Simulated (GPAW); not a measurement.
# Si/Al(110): dipole along the normal against field, fitted and tested on a withheld row

System: Si/Al(110), 5 Al and 1 Si in the cell. Cell as run: a = 4.050, b = 2.864, c = 24.164 Å, angles 90.0, 90.0, 90.0°, 6 atoms. From the study “Si/Al(110) in an electric field”.

Method: GPAW, PAW setups; slab in vacuum, relaxation; induced dipole against applied field (GPAW 26.7.0). Settings shared by all rows: cutoff 400 eV. The in-plane lattice was kept as typed, which isn't the functional's own and leaves some strain; spin-orbit coupling and temperature are left out.

The table, with one value held back:

| field (V/Å) | dipole along the normal (e·Å) |
| --- | --- |
| -0.2 | -0.1937 |
| -0.1 | -0.1225 |
| -0.05 | -0.0869 |
| 0 | ? |
| 0.05 | -0.0157 |
| 0.1 | 0.0200 |
| 0.2 | 0.0913 |
| 0.3 | 0.1628 |

**Question.** What dipole along the normal should the row at field = 0 V/Å hold? Fit a suitable law to the other rows.

**Law.** In a weak field the induced dipole is proportional to the field, so the points should lie on a straight line whose intercept is the permanent dipole. In symbols, p = c0 + c1 F, with dipole along the normal in e·Å.

**Fit.** Least squares on 7 rows: the means are 0.0428571 for F and -0.0206714 for the value; the sums about the means are Sxx = 0.182143 and Sxy = 0.129851. So c1 = Sxy/Sxx = 0.71291 and c0 = -0.0206714 − c1 × 0.0428571 = -0.051225.

| field (V/Å) | computed | fit | computed − fit |
| --- | --- | --- | --- |
| -0.2 | -0.1937 | -0.19381 | 0.00011 |
| -0.1 | -0.1225 | -0.12252 | 0.00002 |
| -0.05 | -0.0869 | -0.08687 | -0.00003 |
| 0.05 | -0.0157 | -0.01558 | -0.00012 |
| 0.1 | 0.0200 | 0.02007 | -0.00007 |
| 0.2 | 0.0913 | 0.09136 | -0.00006 |
| 0.3 | 0.1628 | 0.16265 | 0.00015 |

The slope, 0.713 e Å²/V, is the response of the cell; times 14.40 eV Å it is a polarisability volume α of 10.3 Å³. Over the cell's area of 11.6 Å², 4πα/A = 11.1 Å, which in a slab model is d (1 − 1/ε).

**Prediction.** At field = 0 V/Å the law predicts -0.05122 e·Å. The computed value is -0.0513 e·Å, within one unit of its last digit of the prediction. The row lies between fitted rows, so this is an interpolation. The miss is of the size of the rounding of the printed values.

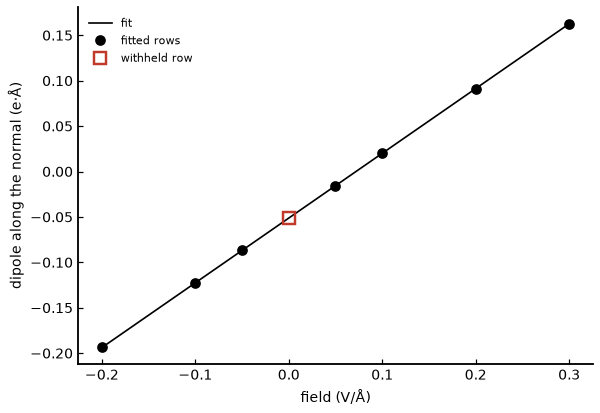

The rows, the fitted law and the withheld row.

Wall times in the study that this comes from, which may hold more runs than are used here (GPAW, whole script, PBE, Al5Si, 6 atoms, k-mesh 8×11, cutoff 400 eV): 8 runs, 64 s to 2.4 min each, on 1 thread of Arm Neoverse V1, shared host.

[Hosts, paths, dates, database ids (printed as entryN), source tags and the programs' standing remarks are cut or masked in the printed files.]
